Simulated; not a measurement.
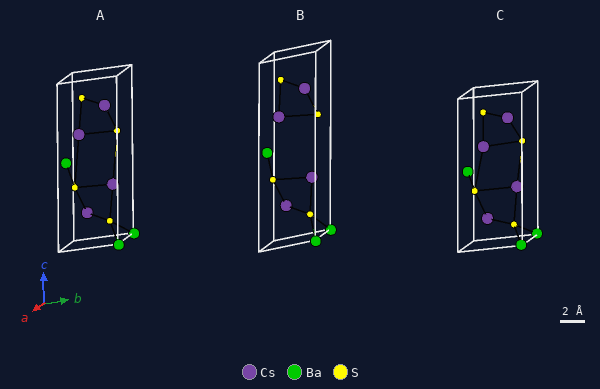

3 geometries from one relaxation of crystalline Cs$_{2}$BaS$_{2}$ (built on the K2PdO2-71 type type), in shuffled order. Style: ball-and-stick. Shown: the cell of the calculation, reduced to other axes, slightly off an axis. Lengths and directions refer to the drawn axes.

Case: shaken.

Level of theory: DFT, PBEsol, plane waves, PAW. Set-up: plane-wave cutoff 420 eV; k-point mesh 4 × 4 × 4; occupations fermi dirac; smearing width 0.05 eV; no spin polarisation; cell and atoms relaxed; force threshold 0.01 eV/Å; at most 120 steps.

Q: Order the frames from highest to lowest energy.

A: C, A, B. They are steps 0, 6, 19, at +100 meV per atom, +12.5 meV per atom relative to the last. Over 15 accepted moves (19 points after the start) the energy falls by 100 meV per atom. Largest force component: 1.8 eV/Å at the start, 0.0048 eV/Å at the end. Pressure: 0.98 GPa at the start and 0.00 GPa at the end. The line search rejected the trial steps at points 12, 16 of the run. At 2 points the geometry stayed and the basis and grid were re-selected for the new cell (energy shift of 1.8 meV per atom at most each time). The atom that moves furthest relative to the cell is a Cs atom (0.51 Å along [2 1 −2]). Largest moves by element: Cs 0.51 Å, S 0.36 Å, Ba 0.26 Å. The volume changes by +6.7 %, with a 4.438 → 4.327 Å (−2.5 %), b 6.958 → 6.414 Å (−7.8 %), c 13.425 → 16.536 Å (+23.2 %), α 77.1° → 72.3°, β 89.6° → 90.0°, γ 71.9° → 70.3°. Among the contacts that change: Cs–S 4.050 → 5.569 Å, Cs–S 4.074 → 5.568 Å, Cs–S 4.169 → 5.567 Å, Cs–S 4.046 → 3.530 Å. Bonds break, among them: Cs–S (4.05 → 5.57 Å), Cs–S (4.07 → 5.57 Å), Cs–S (4.08 → 5.57 Å). Bond angles that change, for instance: S–Cs–S 89.1° → 108.6°, S–Cs–S 145.2° → 130.0°, S–Cs–S 144.2° → 130.0°. The space group (tolerance 0.01 Å) goes from P1 (No. 1) to C2/m (No. 12). The run took 15 min on 2 threads of Arm Neoverse V1, on a shared host, peak memory 1.1 GiB.
